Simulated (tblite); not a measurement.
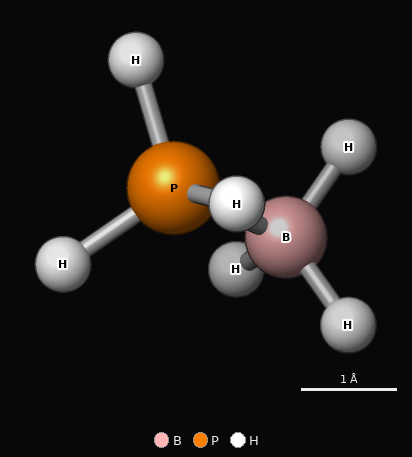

The starting structure (ball-and-stick view, seen at a tilt).

## BPH6: geometry relaxation

The run: geometry relaxation of BPH6. Method and program: GFN2-xTB geometry optimisation, gas phase (tblite 0.8.0).

What the program printed:
```
step      E/eV     max force
  0    -184.54515    1.134
  1    -184.62126    0.930
  2    -184.86812    0.723
  3    -184.88804    0.428
  4    -184.90118    0.256
  5    -184.90636    0.257
  6    -184.91960    0.335
  7    -184.92690    0.308
  8    -184.93203    0.181
  9    -184.93404    0.104
 10    -184.93485    0.082
 11    -184.93555    0.089
 12    -184.93658    0.115
 13    -184.93848    0.176
 14    -184.94176    0.216
 15    -184.94603    0.209
 16    -184.94969    0.196
 17    -184.95316    0.216
 18    -184.95682    0.235
 19    -184.95935    0.200
 20    -184.96147    0.139
 21    -184.96299    0.145
 22    -184.96441    0.158
 23    -184.96541    0.112
 24    -184.96583    0.044
 25    -184.96603    0.041
 26    -184.96629    0.068
 27    -184.96671    0.111
 28    -184.96724    0.118
 29    -184.96772    0.077
 30    -184.96807    0.052
 31    -184.96835    0.062
 32    -184.96869    0.074
 33    -184.96913    0.076
 34    -184.96961    0.061
 35    -184.97001    0.052
 36    -184.97027    0.042
 37    -184.97038    0.022
 38    -184.97041    0.012
 39    -184.97042    0.014
 40    -184.97044    0.019
 41    -184.97045    0.014
 42    -184.97046    0.005
```

Trajectory as extended XYZ (Å, eV, eV/Å), 27 of the 43 frames kept, from step=0 to step=42:
```
8
Properties=species:S:1:pos:R:3:forces:R:3 step=0 energy=-184.54515
B    -0.9739   -0.0666   -0.0199   -0.9570   0.0230  -0.2310
P     0.8962    0.0327    0.0299   -1.0960  -0.1450  -0.2510
H    -1.3752    0.5797    0.8898    0.0290   0.4470   0.0710
H    -1.3345    0.3566   -1.0930    0.2330   0.0440   0.1850
H    -1.4082   -1.1584    0.1186    0.3580  -0.4100   0.0450
H     1.4113    0.1347    1.3345    0.4760  -0.0600  -0.7640
H     1.5131   -1.0659   -0.6098    0.4160   0.8060   0.3930
H     1.2803    1.1966   -0.6747    0.5430  -0.7050   0.5520
8
Properties=species:S:1:pos:R:3:forces:R:3 step=2 energy=-184.86812
B    -1.0798   -0.0664   -0.0314   -0.1440  -0.1990   0.6260
P     0.7816    0.0168    0.0131    0.6350   0.0270   0.3410
H    -1.3744    0.6296    0.8946   -0.2240   0.0810  -0.1170
H    -1.3166    0.3657   -1.0846   -0.3930   0.2000  -0.5730
H    -1.3705   -1.2058    0.1240   -0.1030  -0.0670   0.0360
H     1.4627    0.1264    1.2400   -0.0560  -0.1130  -0.4360
H     1.5622   -0.9752   -0.5669    0.1190   0.1650   0.0200
H     1.3438    1.1183   -0.6133    0.1650  -0.0940   0.1020
8
Properties=species:S:1:pos:R:3:forces:R:3 step=3 energy=-184.88804
B    -1.0886   -0.0692   -0.0238   -0.0170  -0.0570   0.2540
P     0.7833    0.0162    0.0164    0.3830   0.0200   0.1890
H    -1.3775    0.6339    0.8934   -0.2500   0.0840  -0.0570
H    -1.3208    0.3690   -1.0918   -0.3170   0.0660  -0.2710
H    -1.3695   -1.2097    0.1249   -0.1340  -0.0790   0.0540
H     1.4653    0.1243    1.2282    0.0350  -0.0950  -0.2170
H     1.5669   -0.9671   -0.5639    0.1390   0.0810  -0.0160
H     1.3501    1.1120   -0.6080    0.1620  -0.0200   0.0650
8
Properties=species:S:1:pos:R:3:forces:R:3 step=5 energy=-184.90636
B    -1.0991   -0.0716   -0.0142    0.0670   0.0610  -0.1610
P     0.7908    0.0157    0.0221   -0.0500   0.0060  -0.1100
H    -1.3928    0.6436    0.8907   -0.2160   0.0300  -0.0410
H    -1.3370    0.3719   -1.1031   -0.1720  -0.1150   0.1330
H    -1.3739   -1.2180    0.1289   -0.1120   0.0300   0.0630
H     1.4746    0.1180    1.2104    0.1930  -0.0610   0.1590
H     1.5803   -0.9543   -0.5611    0.1430  -0.0290  -0.0600
H     1.3661    1.1040   -0.5983    0.1480   0.0780   0.0170
8
Properties=species:S:1:pos:R:3:forces:R:3 step=6 energy=-184.91960
B    -1.1017   -0.0711   -0.0123   -0.0470   0.0700  -0.2170
P     0.7991    0.0161    0.0220   -0.1350   0.0110  -0.1410
H    -1.4184    0.6524    0.8858   -0.0890  -0.0650  -0.1100
H    -1.3620    0.3686   -1.1076   -0.0420  -0.1830   0.2770
H    -1.3851   -1.2222    0.1356   -0.0280   0.1690   0.0480
H     1.4917    0.1092    1.2058    0.1580  -0.0520   0.1940
H     1.5987   -0.9471   -0.5631    0.0770  -0.0380  -0.0610
H     1.3867    1.1035   -0.5906    0.1060   0.0880   0.0090
8
Properties=species:S:1:pos:R:3:forces:R:3 step=8 energy=-184.93203
B    -1.1059   -0.0679   -0.0173   -0.1050   0.0150  -0.0240
P     0.8080    0.0178    0.0182   -0.0100   0.0260   0.0000
H    -1.4506    0.6570    0.8733    0.0510  -0.0890  -0.1220
H    -1.3929    0.3561   -1.1016    0.0340  -0.1210   0.1110
H    -1.3994   -1.2164    0.1455    0.0540   0.1700   0.0320
H     1.5155    0.0964    1.2094   -0.0160  -0.0520  -0.0020
H     1.6210   -0.9424   -0.5695   -0.0410   0.0220  -0.0290
H     1.4133    1.1088   -0.5826    0.0340   0.0290   0.0340
8
Properties=species:S:1:pos:R:3:forces:R:3 step=10 energy=-184.93485
B    -1.1097   -0.0665   -0.0193    0.0250  -0.0050   0.0410
P     0.8092    0.0196    0.0173    0.0090   0.0250   0.0200
H    -1.4543    0.6539    0.8657    0.0240   0.0090  -0.0180
H    -1.3974    0.3479   -1.0960   -0.0010  -0.0430  -0.0700
H    -1.3998   -1.2078    0.1491    0.0310   0.0160   0.0470
H     1.5189    0.0914    1.2107   -0.0460  -0.0490  -0.0420
H     1.6226   -0.9410   -0.5725   -0.0590   0.0380  -0.0220
H     1.4196    1.1118   -0.5797    0.0180   0.0080   0.0450
8
Properties=species:S:1:pos:R:3:forces:R:3 step=11 energy=-184.93555
B    -1.1106   -0.0663   -0.0188    0.0650   0.0040   0.0040
P     0.8088    0.0206    0.0176   -0.0100   0.0220  -0.0030
H    -1.4538    0.6533    0.8634    0.0020   0.0500   0.0250
H    -1.3976    0.3448   -1.0963   -0.0060  -0.0330  -0.0820
H    -1.3984   -1.2051    0.1512    0.0170  -0.0410   0.0550
H     1.5182    0.0890    1.2095   -0.0320  -0.0450  -0.0130
H     1.6211   -0.9393   -0.5735   -0.0530   0.0280  -0.0280
H     1.4214    1.1123   -0.5776    0.0170   0.0150   0.0430
8
Properties=species:S:1:pos:R:3:forces:R:3 step=13 energy=-184.93848
B    -1.1097   -0.0646   -0.0179    0.0850   0.0270  -0.1120
P     0.8071    0.0268    0.0174   -0.0600   0.0110  -0.0710
H    -1.4542    0.6562    0.8553   -0.0390   0.1430   0.0940
H    -1.4014    0.3278   -1.1032    0.0070  -0.0210  -0.0420
H    -1.3924   -1.1979    0.1652    0.0070  -0.1530   0.0660
H     1.5149    0.0742    1.2043    0.0150  -0.0320   0.0990
H     1.6122   -0.9296   -0.5811   -0.0250  -0.0250  -0.0620
H     1.4326    1.1165   -0.5645    0.0090   0.0510   0.0260
8
Properties=species:S:1:pos:R:3:forces:R:3 step=15 energy=-184.94603
B    -1.1011   -0.0577   -0.0226   -0.0970   0.0010  -0.1340
P     0.8022    0.0475    0.0125   -0.0090  -0.0150  -0.0720
H    -1.4606    0.6763    0.8345   -0.0420   0.2030   0.0270
H    -1.4152    0.2724   -1.1278    0.0550   0.0100   0.0860
H    -1.3739   -1.1856    0.2149    0.0690  -0.1690   0.0400
H     1.5058    0.0243    1.1988    0.0210  -0.0120   0.1740
H     1.5833   -0.9043   -0.6123    0.0290  -0.1020  -0.1280
H     1.4685    1.1366   -0.5225   -0.0260   0.0850   0.0060
8
Properties=species:S:1:pos:R:3:forces:R:3 step=16 energy=-184.94969
B    -1.0979   -0.0541   -0.0273   -0.1900  -0.0320  -0.0360
P     0.8004    0.0589    0.0087    0.0630  -0.0390  -0.0140
H    -1.4647    0.6915    0.8231   -0.0230   0.1680  -0.0670
H    -1.4216    0.2416   -1.1401    0.0640   0.0300   0.1230
H    -1.3619   -1.1818    0.2436    0.1090  -0.0960   0.0060
H     1.5002   -0.0039    1.1996   -0.0170  -0.0010   0.1140
H     1.5670   -0.8929   -0.6330    0.0420  -0.0950  -0.1340
H     1.4874    1.1502   -0.4992   -0.0490   0.0650   0.0090
8
Properties=species:S:1:pos:R:3:forces:R:3 step=18 energy=-184.95682
B    -1.1035   -0.0526   -0.0325   -0.0780  -0.0490   0.2160
P     0.8012    0.0683    0.0041    0.0630  -0.0810   0.0600
H    -1.4682    0.7194    0.8073    0.0000   0.0250  -0.1940
H    -1.4224    0.2110   -1.1483    0.0060   0.0460   0.0430
H    -1.3404   -1.1851    0.2749    0.0960   0.0630  -0.0400
H     1.4904   -0.0342    1.2072   -0.0600   0.0060  -0.0490
H     1.5494   -0.8863   -0.6641    0.0350   0.0020  -0.0620
H     1.5026    1.1689   -0.4732   -0.0610  -0.0120   0.0260
8
Properties=species:S:1:pos:R:3:forces:R:3 step=19 energy=-184.95935
B    -1.1082   -0.0536   -0.0302    0.0340  -0.0290   0.1950
P     0.8023    0.0674    0.0036    0.0220  -0.0650   0.0480
H    -1.4692    0.7289    0.8004   -0.0100  -0.0070  -0.1680
H    -1.4209    0.2072   -1.1473   -0.0130   0.0310   0.0210
H    -1.3325   -1.1875    0.2801    0.0560   0.0790  -0.0280
H     1.4872   -0.0394    1.2097   -0.0500  -0.0030  -0.0800
H     1.5475   -0.8865   -0.6732    0.0250   0.0390  -0.0230
H     1.5030    1.1730   -0.4677   -0.0630  -0.0450   0.0350
8
Properties=species:S:1:pos:R:3:forces:R:3 step=21 energy=-184.96299
B    -1.1120   -0.0543   -0.0222    0.1390   0.0130  -0.0380
P     0.8023    0.0674    0.0029   -0.0170  -0.0110  -0.0050
H    -1.4749    0.7477    0.7783   -0.0410   0.0160  -0.0320
H    -1.4231    0.1911   -1.1472    0.0040  -0.0080   0.0620
H    -1.3157   -1.1854    0.2971   -0.0140   0.0270   0.0180
H     1.4809   -0.0581    1.2081   -0.0110  -0.0210  -0.0540
H     1.5422   -0.8784   -0.6934    0.0140   0.0540   0.0150
H     1.5093    1.1794   -0.4482   -0.0750  -0.0700   0.0340
8
Properties=species:S:1:pos:R:3:forces:R:3 step=23 energy=-184.96541
B    -1.1055   -0.0522   -0.0198    0.0470   0.0260  -0.0980
P     0.8005    0.0714    0.0011   -0.0120  -0.0070  -0.0210
H    -1.4837    0.7662    0.7531   -0.0230   0.0270   0.0350
H    -1.4282    0.1645   -1.1472    0.0300  -0.0130   0.0340
H    -1.2998   -1.1767    0.3228   -0.0320  -0.0120   0.0370
H     1.4742   -0.0857    1.2013    0.0180  -0.0270   0.0100
H     1.5335   -0.8621   -0.7146    0.0270   0.0180   0.0020
H     1.5182    1.1841   -0.4213   -0.0560  -0.0120   0.0020
8
Properties=species:S:1:pos:R:3:forces:R:3 step=24 energy=-184.96583
B    -1.1025   -0.0513   -0.0211   -0.0010   0.0170  -0.0380
P     0.8002    0.0723    0.0005   -0.0070  -0.0170  -0.0080
H    -1.4860    0.7702    0.7481   -0.0040   0.0130   0.0230
H    -1.4288    0.1582   -1.1466    0.0270  -0.0070  -0.0080
H    -1.2972   -1.1744    0.3293   -0.0260  -0.0010   0.0290
H     1.4728   -0.0924    1.1999    0.0190  -0.0250   0.0150
H     1.5319   -0.8582   -0.7191    0.0320   0.0070  -0.0050
H     1.5187    1.1850   -0.4155   -0.0410   0.0130  -0.0090
8
Properties=species:S:1:pos:R:3:forces:R:3 step=26 energy=-184.96629
B    -1.1002   -0.0501   -0.0230   -0.0380  -0.0080   0.0560
P     0.8003    0.0704    0.0003   -0.0010  -0.0220   0.0160
H    -1.4869    0.7718    0.7477    0.0230  -0.0080  -0.0080
H    -1.4266    0.1572   -1.1462    0.0140   0.0010  -0.0550
H    -1.2987   -1.1732    0.3321   -0.0180   0.0250   0.0100
H     1.4733   -0.0952    1.2003    0.0120  -0.0170  -0.0020
H     1.5344   -0.8570   -0.7204    0.0310   0.0040  -0.0090
H     1.5135    1.1855   -0.4153   -0.0240   0.0250  -0.0090
8
Properties=species:S:1:pos:R:3:forces:R:3 step=27 energy=-184.96671
B    -1.0994   -0.0494   -0.0236   -0.0530  -0.0260   0.0940
P     0.8004    0.0672    0.0006    0.0090  -0.0150   0.0280
H    -1.4868    0.7727    0.7484    0.0400  -0.0170  -0.0280
H    -1.4232    0.1585   -1.1468    0.0050   0.0010  -0.0650
H    -1.3016   -1.1721    0.3336   -0.0180   0.0390  -0.0030
H     1.4746   -0.0967    1.2010    0.0080  -0.0100  -0.0160
H     1.5389   -0.8567   -0.7207    0.0230   0.0050  -0.0080
H     1.5062    1.1860   -0.4170   -0.0150   0.0230  -0.0020
8
Properties=species:S:1:pos:R:3:forces:R:3 step=29 energy=-184.96772
B    -1.1001   -0.0485   -0.0220   -0.0410  -0.0420   0.0500
P     0.8000    0.0585    0.0020    0.0300   0.0140   0.0250
H    -1.4855    0.7775    0.7466    0.0530  -0.0090  -0.0360
H    -1.4141    0.1582   -1.1509   -0.0010  -0.0130  -0.0120
H    -1.3088   -1.1675    0.3408   -0.0390   0.0230  -0.0180
H     1.4787   -0.1047    1.2009    0.0080   0.0090  -0.0290
H     1.5517   -0.8528   -0.7243   -0.0100   0.0120  -0.0010
H     1.4873    1.1886   -0.4177    0.0000   0.0050   0.0210
8
Properties=species:S:1:pos:R:3:forces:R:3 step=31 energy=-184.96835
B    -1.1031   -0.0493   -0.0200    0.0140  -0.0170  -0.0460
P     0.7999    0.0569    0.0031    0.0090   0.0120  -0.0010
H    -1.4838    0.7842    0.7389    0.0300   0.0220  -0.0080
H    -1.4114    0.1488   -1.1551    0.0040  -0.0190   0.0440
H    -1.3123   -1.1621    0.3514   -0.0550  -0.0280  -0.0060
H     1.4815   -0.1163    1.1976    0.0180   0.0180  -0.0040
H     1.5556   -0.8450   -0.7312   -0.0200   0.0090  -0.0040
H     1.4827    1.1924   -0.4093    0.0000   0.0030   0.0250
8
Properties=species:S:1:pos:R:3:forces:R:3 step=32 energy=-184.96869
B    -1.1044   -0.0503   -0.0198    0.0400  -0.0020  -0.0620
P     0.8001    0.0573    0.0036   -0.0110   0.0000  -0.0130
H    -1.4822    0.7886    0.7333    0.0170   0.0330   0.0020
H    -1.4109    0.1412   -1.1567    0.0040  -0.0150   0.0480
H    -1.3151   -1.1593    0.3582   -0.0540  -0.0470  -0.0010
H     1.4832   -0.1235    1.1952    0.0210   0.0210   0.0130
H     1.5559   -0.8397   -0.7359   -0.0170   0.0040  -0.0090
H     1.4824    1.1951   -0.4025    0.0000   0.0070   0.0230
8
Properties=species:S:1:pos:R:3:forces:R:3 step=34 energy=-184.96961
B    -1.1050   -0.0541   -0.0207    0.0590   0.0150  -0.0060
P     0.8010    0.0555    0.0055   -0.0460  -0.0280  -0.0250
H    -1.4746    0.8010    0.7194    0.0000   0.0270   0.0010
H    -1.4067    0.1238   -1.1585   -0.0080   0.0020   0.0010
H    -1.3302   -1.1540    0.3735   -0.0260  -0.0460  -0.0010
H     1.4906   -0.1384    1.1903    0.0230   0.0260   0.0360
H     1.5593   -0.8270   -0.7476   -0.0040  -0.0060  -0.0210
H     1.4746    1.2026   -0.3864    0.0010   0.0100   0.0140
8
Properties=species:S:1:pos:R:3:forces:R:3 step=36 energy=-184.97027
B    -1.1022   -0.0581   -0.0200    0.0110   0.0030   0.0400
P     0.8015    0.0481    0.0073   -0.0210  -0.0190  -0.0020
H    -1.4646    0.8057    0.7163    0.0020   0.0000  -0.0040
H    -1.3995    0.1245   -1.1570   -0.0140   0.0050  -0.0350
H    -1.3492   -1.1556    0.3727    0.0080   0.0010  -0.0070
H     1.4984   -0.1354    1.1909    0.0100   0.0190   0.0160
H     1.5668   -0.8249   -0.7498    0.0030  -0.0060  -0.0180
H     1.4579    1.2051   -0.3849    0.0000  -0.0040   0.0100
8
Properties=species:S:1:pos:R:3:forces:R:3 step=37 energy=-184.97038
B    -1.1015   -0.0588   -0.0191   -0.0050   0.0010   0.0180
P     0.8012    0.0460    0.0075   -0.0020  -0.0090   0.0070
H    -1.4628    0.8044    0.7187    0.0030  -0.0050  -0.0010
H    -1.3982    0.1292   -1.1564   -0.0090  -0.0010  -0.0200
H    -1.3518   -1.1577    0.3683    0.0090   0.0120  -0.0050
H     1.4994   -0.1302    1.1924    0.0050   0.0130   0.0030
H     1.5683   -0.8274   -0.7479    0.0010  -0.0020  -0.0120
H     1.4544    1.2039   -0.3881   -0.0020  -0.0090   0.0090
8
Properties=species:S:1:pos:R:3:forces:R:3 step=39 energy=-184.97042
B    -1.1017   -0.0586   -0.0185   -0.0050   0.0040  -0.0130
P     0.8010    0.0453    0.0077    0.0060  -0.0040   0.0040
H    -1.4627    0.8036    0.7199    0.0010  -0.0020   0.0040
H    -1.3986    0.1310   -1.1567   -0.0020  -0.0050   0.0020
H    -1.3510   -1.1583    0.3663    0.0030   0.0060   0.0000
H     1.4994   -0.1276    1.1931    0.0030   0.0070   0.0000
H     1.5684   -0.8287   -0.7474   -0.0020   0.0010  -0.0050
H     1.4543    1.2028   -0.3890   -0.0030  -0.0070   0.0070
8
Properties=species:S:1:pos:R:3:forces:R:3 step=40 energy=-184.97044
B    -1.1019   -0.0585   -0.0185   -0.0010   0.0040  -0.0190
P     0.8010    0.0448    0.0080    0.0040  -0.0020   0.0010
H    -1.4625    0.8038    0.7196   -0.0010   0.0010   0.0060
H    -1.3989    0.1304   -1.1571    0.0000  -0.0040   0.0070
H    -1.3510   -1.1578    0.3666    0.0000   0.0010   0.0020
H     1.4999   -0.1274    1.1930    0.0030   0.0030   0.0010
H     1.5684   -0.8283   -0.7482   -0.0030   0.0010  -0.0010
H     1.4541    1.2025   -0.3880   -0.0030  -0.0030   0.0040
8
Properties=species:S:1:pos:R:3:forces:R:3 step=42 energy=-184.97046
B    -1.1020   -0.0583   -0.0192    0.0010   0.0000  -0.0050
P     0.8012    0.0441    0.0084   -0.0010   0.0000  -0.0010
H    -1.4620    0.8045    0.7189   -0.0010   0.0020   0.0020
H    -1.3990    0.1287   -1.1576    0.0000   0.0000   0.0010
H    -1.3518   -1.1568    0.3678    0.0000  -0.0020   0.0010
H     1.5009   -0.1279    1.1930    0.0010  -0.0010   0.0010
H     1.5685   -0.8274   -0.7496   -0.0010  -0.0010   0.0010
H     1.4533    1.2025   -0.3862   -0.0010   0.0010   0.0000
```

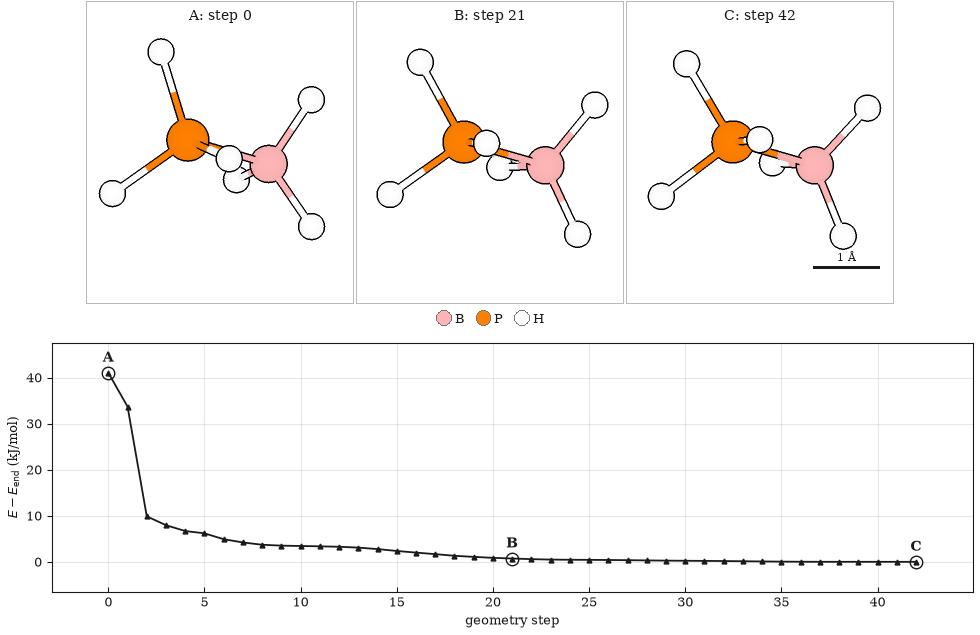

Frames of the relaxation (ball-and-stick view, seen at a tilt) above the curves, on which the letters mark them (steps are counted from 0).

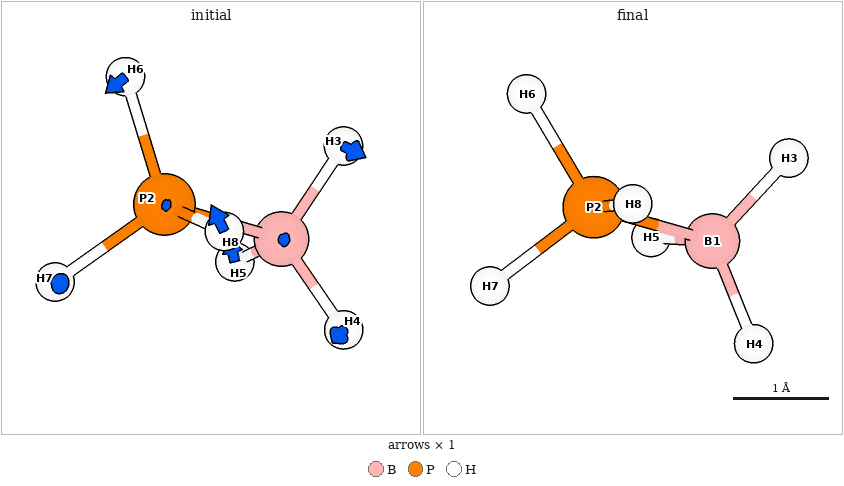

Before (left) and after (right) the relaxation, at one scale (ball-and-stick view, seen at a tilt). The blue arrows give the displacements, at true length. After 42 geometry steps the energy has fallen by 41.0 kJ/mol. Largest force component: 1.1 eV/Å at the start, 0.005 eV/Å at the end. The atom that moves furthest after the best rigid fit is H8 (0.33 Å). Largest moves by element: H 0.33 Å, B 0.13 Å, P 0.10 Å. Among the contacts that change: B1–P2 1.873 → 1.906 Å, P2–H6 1.406 → 1.387 Å, B1–H4 1.209 → 1.191 Å, B1–H5 1.183 → 1.191 Å. Among the angles that change: B1–P2–H8 107.6° → 120.7°, H6–P2–H7 108.4° → 96.3°, H7–P2–H8 107.2° → 96.3°. (Atoms are counted from 1 in the order of the input.)

This output came from the following input.

Input:
```
{"job": {"kind": "relax", "xc": "GFN2-xTB", "basis": "xTB"}, "charge": 0, "multiplicity": 1}
B     -0.973900    -0.066600    -0.019900
P      0.896200     0.032700     0.029900
H     -1.375200     0.579700     0.889800
H     -1.334500     0.356600    -1.093000
H     -1.408200    -1.158400     0.118600
H      1.411300     0.134700     1.334500
H      1.513100    -1.065900    -0.609800
H      1.280300     1.196600    -0.674700
```

The first line tells a small driver script what to run in tblite; the rest is the geometry in Å.

Launched with:
```bash
OMP_NUM_THREADS=1 python <driver script> task.json out
```

Results in brief:

| quantity | value |
| --- | --- |
| outcome | converged |
| total energy | −184.9705 eV |
| hardware | 1 CPU thread, shared host |
| peak memory | 0.18 GiB |

Cost: the GFN2-xTB geometry optimisation behind this (8 atoms in its input) took 0.1 s of wall time on one thread of Arm Neoverse V1. The machine was shared with other jobs.
